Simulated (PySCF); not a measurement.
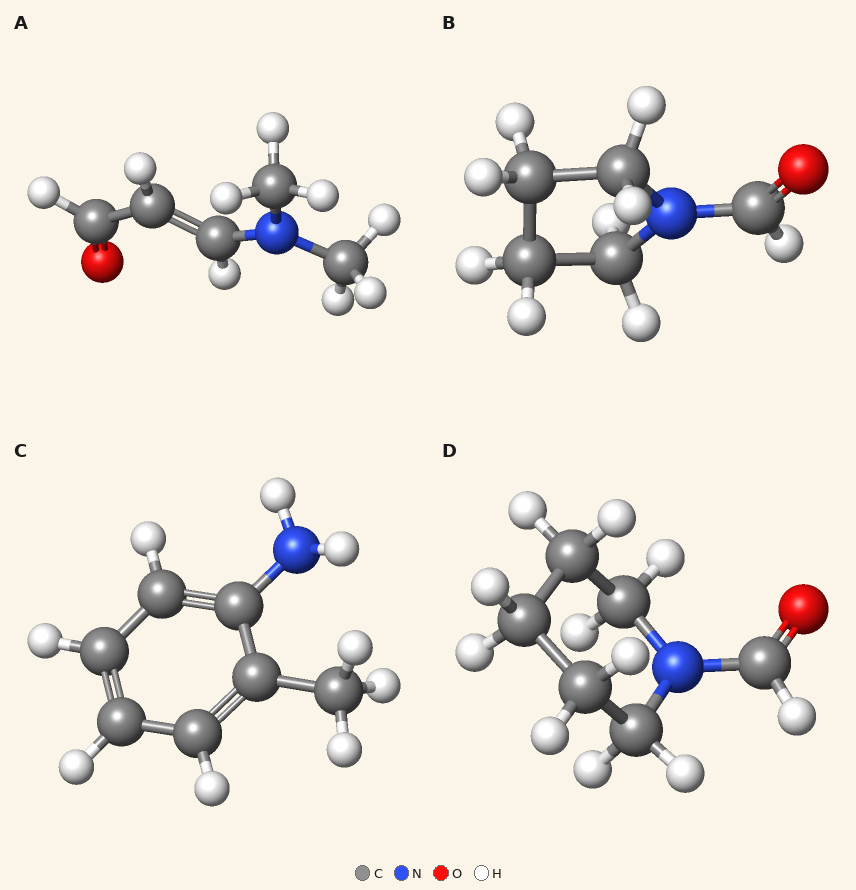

Figure made from data computed with PySCF.

> Match each picture to its SMILES.
(1) O=CN1CCCCC1
(2) Cc1ccccc1N
(3) O=CN1CCCC1
(4) CN(C)/C=C/C=O

A is (4), B is (3), C is (2), D is (1).

Time and hardware: 4 timed runs behind this (inputs of 16 to 19 atoms) took 25 to 93 s of wall time each, on one thread (processor not recorded).
